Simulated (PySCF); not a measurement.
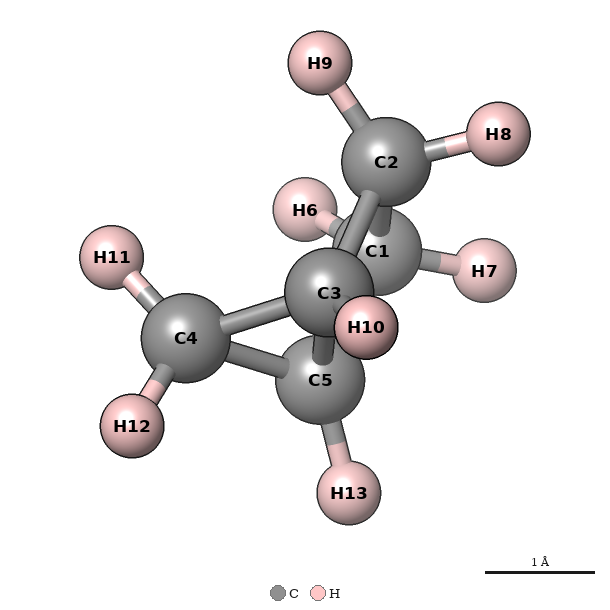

Orthographic view. Atoms fade into the background with distance from the viewer. The geometry was computed by an optimisation with PBE0-D3(BJ)/def2-SVP. No frequency run is at hand to confirm it as a minimum.

Give the geometry as a Z-matrix, atoms in numerical order, with these reference atoms: 2 to 1; 3 to 2, 1; 4 to 3, 2, 1; 5 to 4, 3, 2; 6 to 1, 5, 4; 7 to 1, 6, 5; 8 to 2, 3, 4; 9 to 2, 8, 3; 10 to 3, 4, 5; 11 to 4, 3, 10; 12 to 4, 11, 3; 13 to 5, 4, 12.

```
C  
C    1   1.553
C    2   1.525   1    89.4
C    3   1.495   2   110.1   1   -57.5
C    4   1.495   3    61.2   2    78.2
H    1   1.103   5   115.9   4   -62.8
H    1   1.099   6   108.4   5   128.3
H    2   1.099   3   113.1   4  -171.4
H    2   1.103   8   108.4   3   129.9
H    3   1.093   4   121.7   5  -119.3
H    4   1.097   3   120.2  10   130.5
H    4   1.093  11   114.2   3   143.9
H    5   1.093   4   121.6  12    12.9
```

The PBE0-D3(BJ)/def2-SVP geometry optimisation behind this (13 atoms in its input) took 29 s (wall time) on one thread (processor not recorded).
